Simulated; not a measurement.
# BiH₂I with the probe HF: a probe moved round a molecule

A grid of calculations on BiH₂I with the probe HF, to see where the energy is lowest and how it rises around there.

Computed with an electronic-structure code. Level: RHF-MP2, frozen core/def2-SVPD.

**1. Where the work starts**

4 atoms, charge 0, spin multiplicity 1.

Atoms are counted from 1 here; the program's logs count them from 0.

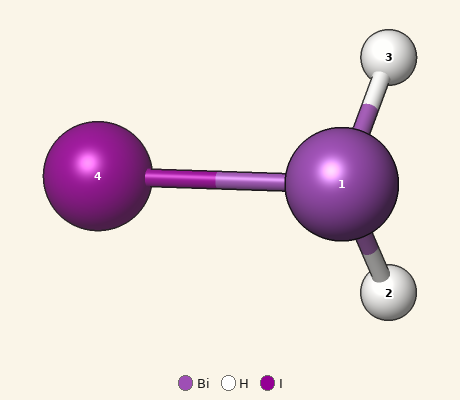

The starting geometry (colours as in the key); atoms are numbered from 1 in the order of the file.

Geometry (Å):

```xyz
4
BiH2I
Bi    0.1051    0.1931    0.9086
H     1.5470    0.1640   -0.1384
H    -0.5818    1.4413   -0.1631
I    -1.0702   -1.7984   -0.6071
```

**4. Setting up the map**

The probe is moved over a plane parallel to the molecule's main plane, 2.64 Å above it (x and y are the axes of that plane, centred on the molecule).

First coordinate, x of the probe's F atom: 15 values from −3.43 Å. Second coordinate, y of the probe's F atom: 13 values from −2.94 Å.

Nothing else is relaxed (molecule and probe rigid, the probe upright with F nearest the plane). Energies count from molecule and probe far apart, each relaxed in its own basis (no counterpoise correction). Points are written as (first, second).

The probe HF moves over a plane: parallel to the molecule's main plane, 2.64 Å above it. The molecule is turned into the frame of its main axes, as the inputs below show.

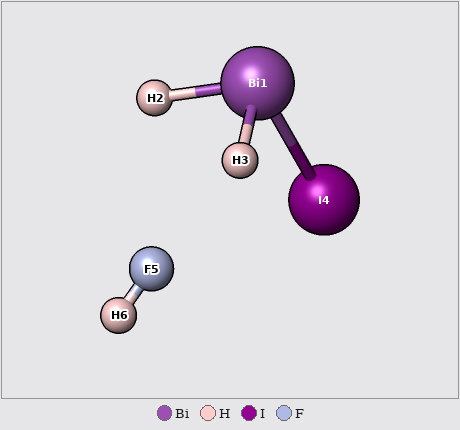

The geometry at (0.49 Å, −0.49 Å).

(The set-up runs are not shown.)

**5. Grid point (−2.45 Å, 0.00 Å)**

The input, input.yaml:

```yaml
crystal:
  periodic: [false, false, false]
  atoms:
    - { symbol: Bi, position_ang: [-0.421166, -1.0e-06, -0.817508] }
    - { symbol: H, position_ang: [-0.925363, -1.253482, 0.344296] }
    - { symbol: H, position_ang: [-0.925349, 1.253488, 0.344294] }
    - { symbol: I, position_ang: [2.271878, -5.0e-06, 0.128918] }
    - { symbol: F, position_ang: [-2.45, 0.0, 2.64] }
    - { symbol: H, position_ang: [-2.45, 0.0, 3.563278] }
basis:
  gaussian: { orbitals: def2-SVPD }
hamiltonian:
  xc: hf
output:
  forces: true
correlation:
  method: mp2
```

The run is started by

```console
$ dft run input.yaml --threads 1 --pin off --max-ram 2560MiB --backend cpu --events-out ev --progress --plain --runs-dir out
```

The session goes on with these runs: the other points that were computed.

Q: Predict the outcome of this session. Wanted: lowest point; highest computed point; dipole moment.

The runs gave:

| quantity | value |
| --- | --- |
| lowest point | (−2.45 Å, 0.00 Å), −433 cm⁻¹ |
| highest computed point | (2.45 Å, 0.00 Å), 5469 cm⁻¹ above the lowest |
| dipole moment (D) | 2.20 at (3.43 Å, 0.00 Å) to 3.13 at (−1.47 Å, 0.00 Å); 3.08 at the lowest point |
| time for the whole task | 28 min on 1 thread, shared host |

What this shows: The lowest computed point is at (−2.45 Å, 0.00 Å), −433 cm⁻¹ from molecule and probe far apart, each relaxed in its own basis (no counterpoise correction). The grid is coarse, so the lowest point of the scanned range may lie between grid points; coordinates that were held can hide deeper minima. No other kind of well shows on this grid. The highest computed point, (2.45 Å, 0.00 Å), lies 5469 cm⁻¹ above the lowest. Fitted over the points near the minimum, the curvatures are about 0.007 and 0.035 eV/Å² along the soft and the stiff direction. No counterpoise correction was made, so wells between separate parts tend to come out somewhat too deep.

Hardware used for the timed run behind this: one thread of Arm Neoverse N1. The machine was shared, and the program was a development build.
